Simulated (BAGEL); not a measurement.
# RI-MP2/cc-pVDZ (density fitting with qzvpp-jkfit) run of C2H4F2Si (SMILES FC(F)=C[SiH3])

Aim: the energy change on altering one bond length of C2H4F2Si at RI-MP2/cc-pVDZ (density fitting with qzvpp-jkfit), from 2 runs. 

Program for the calculation: BAGEL 1.2.2.

3 further runs of the same task are left out: 2 that didn't finish, 1 set aside as unsound or not needed.

## Step 1: The system as given

C2H4F2Si: 9 atoms, total charge 0, spin state singlet. As SMILES, `FC(F)=C[SiH3]`. The coordinates come from a GFN2-xTB relaxation.

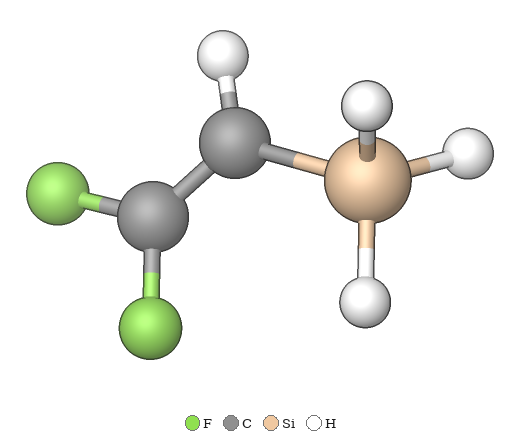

The structure, seen from a chosen angle (fluorine green, carbon grey, silicon light orange, hydrogen white).

## Step 2: The energy at RI-MP2/cc-pVDZ (density fitting with qzvpp-jkfit)

job.json reads:

```json
{ "bagel": [

{
  "title": "molecule",
  "basis": "cc-pvdz.json",
  "df_basis": "qzvpp-jkfit",
  "angstrom": true,
  "geometry": [
    { "atom": "F", "xyz": [       2.738230,       0.193230,       0.205380 ] },
    { "atom": "C", "xyz": [       1.473310,      -0.212490,       0.079970 ] },
    { "atom": "F", "xyz": [       1.469660,      -1.536390,      -0.047280 ] },
    { "atom": "C", "xyz": [       0.414840,       0.563250,       0.082810 ] },
    { "atom": "Si", "xyz": [      -1.353520,      -0.060240,      -0.098070 ] },
    { "atom": "H", "xyz": [       0.603700,       1.618460,       0.197220 ] },
    { "atom": "H", "xyz": [      -1.353190,      -1.513090,      -0.225470 ] },
    { "atom": "H", "xyz": [      -1.911780,       0.578080,      -1.291650 ] },
    { "atom": "H", "xyz": [      -2.081250,       0.369200,       1.097090 ] }
  ]
},

{ "title": "hf" },

{ "title": "mp2", "ncore": 9 }

]}
```

The basis set cc-pVDZ is read from a file made from the Basis Set Exchange's data (not shown).

Run with:

```console
$ BAGEL_NUM_THREADS=1 BAGEL job.json > job.out
```

Standard output:

```text
* using 1 threads per process

  ===============================================================
  ===============================================================

  *** Geometry ***

  { "atom" : "F", "xyz" : [      5.174505,      0.365152,      0.388112 ] },
  { "atom" : "C", "xyz" : [      2.784152,     -0.401548,      0.151121 ] },
  { "atom" : "F", "xyz" : [      2.777255,     -2.903356,     -0.089346 ] },
  { "atom" : "C", "xyz" : [      0.783934,      1.064388,      0.156488 ] },
  { "atom" : "Si", "xyz" : [     -2.557782,     -0.113837,     -0.185325 ] },
  { "atom" : "H", "xyz" : [      1.140828,      3.058446,      0.372692 ] },
  { "atom" : "H", "xyz" : [     -2.557158,     -2.859326,     -0.426077 ] },
  { "atom" : "H", "xyz" : [     -3.612741,      1.092413,     -2.440865 ] },
  { "atom" : "H", "xyz" : [     -3.932992,      0.697687,      2.073200 ] },

  Number of auxiliary basis functions:      504

  Since a DF basis is specified, we compute 2- and 3-index integrals:
    o Being stored without compression. Storage requirement is 0.036 GB

  Number of basis functions:       94
  Number of electrons      :       48

    * METHOD: MOLECULE                             0.23

  *** RHF ***

  === Nuclear Repulsion ===
   218.1589200964

      * DIIS with orbital gradients will be used.

  === RHF iteration (cc-pvdz.json) ===
      0       -565.64427371          0.01459632           0.08
      1       -565.79269987          0.00933748           0.07
      2       -565.85075241          0.00142070           0.07
      3       -565.85323160          0.00039813           0.07
      4       -565.85341504          0.00014563           0.07
      5       -565.85345089          0.00004296           0.07
      6       -565.85345485          0.00002416           0.07
      7       -565.85345559          0.00000591           0.07
      8       -565.85345564          0.00000256           0.07
      9       -565.85345565          0.00000064           0.07
     10       -565.85345565          0.00000021           0.07
     11       -565.85345565          0.00000008           0.07
     12       -565.85345565          0.00000003           0.07
     13       -565.85345565          0.00000001           0.07
     14       -565.85345565          0.00000000           0.07
    * SCF iteration converged.

    * Permanent dipole moment:
           (    0.444134,    -0.317568,    -0.000641) a.u.

    * METHOD: HF                                   1.24

  *** RHF ***

  === Nuclear Repulsion ===
   218.1589200964

      * DIIS with orbital gradients will be used.

  === RHF iteration (cc-pvdz.json) ===
      0       -565.85345565          0.00000000           0.07
    * SCF iteration converged.

    * Permanent dipole moment:
           (    0.444134,    -0.317568,    -0.000641) a.u.

  === DF-MP2 calculation ===

    * freezing 9 orbitals
    * 3-index integral transformation done
    * assembly done

      MP2 correlation energy:   -0.7314298359      0.05

      MP2 total energy:       -566.5848854840

    * METHOD: MP2                                  0.22

  ===============================================================
```

Wall time 1.9 s (1 thread of Arm Neoverse V2, shared host); peak memory 0.14 GiB.

## Step 3: The distorted shape, same level

input.json reads:

```json
{ "bagel" : [

{
  "title" : "molecule",
  "basis" : "cc-pvdz.json",
  "df_basis" : "qzvpp-jkfit",
  "angstrom" : "true",
  "geometry" : [
    { "atom" : "F", "xyz" : [       2.587145,      -0.650920,       0.113854 ] },
    { "atom" : "C", "xyz" : [       1.322225,      -1.056640,      -0.011556 ] },
    { "atom" : "F", "xyz" : [       1.318575,      -2.380540,      -0.138806 ] },
    { "atom" : "C", "xyz" : [       0.263755,      -0.280900,      -0.008716 ] },
    { "atom" : "Si", "xyz" : [      -1.504605,      -0.904390,      -0.189596 ] },
    { "atom" : "H", "xyz" : [       0.603700,       1.618460,       0.197220 ] },
    { "atom" : "H", "xyz" : [      -1.504275,      -2.357240,      -0.316996 ] },
    { "atom" : "H", "xyz" : [      -2.062865,      -0.266070,      -1.383176 ] },
    { "atom" : "H", "xyz" : [      -2.232335,      -0.474950,       1.005564 ] }
  ]
},

{ "title" : "hf" },

{ "title" : "mp2", "ncore" : 9 }

]}
```

The basis set cc-pVDZ is read from a file made from the Basis Set Exchange's data (not shown).

Run with:

```console
$ BAGEL_NUM_THREADS=1 BAGEL input.json > input.out
```

Standard output:

```text
* using 1 threads per process

  ===============================================================
  ===============================================================

  *** Geometry ***

  { "atom" : "F", "xyz" : [      4.888995,     -1.230061,      0.215153 ] },
  { "atom" : "C", "xyz" : [      2.498643,     -1.996760,     -0.021838 ] },
  { "atom" : "F", "xyz" : [      2.491746,     -4.498569,     -0.262305 ] },
  { "atom" : "C", "xyz" : [      0.498425,     -0.530824,     -0.016471 ] },
  { "atom" : "Si", "xyz" : [     -2.843291,     -1.709049,     -0.358285 ] },
  { "atom" : "H", "xyz" : [      1.140828,      3.058446,      0.372692 ] },
  { "atom" : "H", "xyz" : [     -2.842668,     -4.454538,     -0.599036 ] },
  { "atom" : "H", "xyz" : [     -3.898250,     -0.502799,     -2.613824 ] },
  { "atom" : "H", "xyz" : [     -4.218502,     -0.897525,      1.900241 ] },

  Number of auxiliary basis functions:      504

  Since a DF basis is specified, we compute 2- and 3-index integrals:
    o Being stored without compression. Storage requirement is 0.036 GB

  Number of basis functions:       94
  Number of electrons      :       48

    * METHOD: MOLECULE                             0.23

  *** RHF ***

  === Nuclear Repulsion ===
   215.1783463259

      * DIIS with orbital gradients will be used.

  === RHF iteration (cc-pvdz.json) ===
      0       -565.48129789          0.01405269           0.08
      1       -565.64244018          0.00858546           0.08
      2       -565.69976578          0.00146138           0.07
      3       -565.70275655          0.00041170           0.08
      4       -565.70291145          0.00010685           0.08
      5       -565.70293430          0.00003441           0.08
      6       -565.70293676          0.00001591           0.08
      7       -565.70293709          0.00000513           0.08
      8       -565.70293713          0.00000227           0.08
      9       -565.70293714          0.00000091           0.08
     10       -565.70293714          0.00000029           0.08
     11       -565.70293714          0.00000011           0.08
     12       -565.70293714          0.00000005           0.08
     13       -565.70293714          0.00000002           0.08
     14       -565.70293714          0.00000001           0.08
    * SCF iteration converged.

    * Permanent dipole moment:
           (    0.504672,    -0.091095,     0.025246) a.u.

    * METHOD: HF                                   1.33

  *** RHF ***

  === Nuclear Repulsion ===
   215.1783463259

      * DIIS with orbital gradients will be used.

  === RHF iteration (cc-pvdz.json) ===
      0       -565.70293714          0.00000001           0.08
    * SCF iteration converged.

    * Permanent dipole moment:
           (    0.504672,    -0.091095,     0.025246) a.u.

  === DF-MP2 calculation ===

    * freezing 9 orbitals
    * 3-index integral transformation done
    * assembly done

      MP2 correlation energy:   -0.7480639396      0.06

      MP2 total energy:       -566.4510010813

    * METHOD: MP2                                  0.23

  ===============================================================
```

It took 2 s on 1 thread of Arm Neoverse V2, shared host; peak memory 0.14 GiB.

## Step 4: Outcome

Level: RI-MP2/cc-pVDZ (density fitting with qzvpp-jkfit), 9 core orbitals frozen.

```
                                                         quantity          value
                                        first shape: total energy  -566.58489 Eh
         first shape: correlation energy (9 core orbitals frozen)     -731.4 mEh
                                    distorted shape: total energy  -566.45100 Eh
     distorted shape: correlation energy (9 core orbitals frozen)     -748.1 mEh
energy change with the C4–H6 bond stretched from 1.078 to 1.941 Å       3.643 eV
```

What this shows: One bond (distorted shape) is far stretched, which a spin-restricted single reference describes badly; perturbation theory on it can break down and give far too much correlation. With the C4–H6 bond stretched from 1.078 to 1.941 Å the energy rises by 3.64 eV (84 kcal/mol). The first shape isn't relaxed at this level, so the change isn't measured from a minimum. A restricted reference can't describe the breaking bond well at this length.
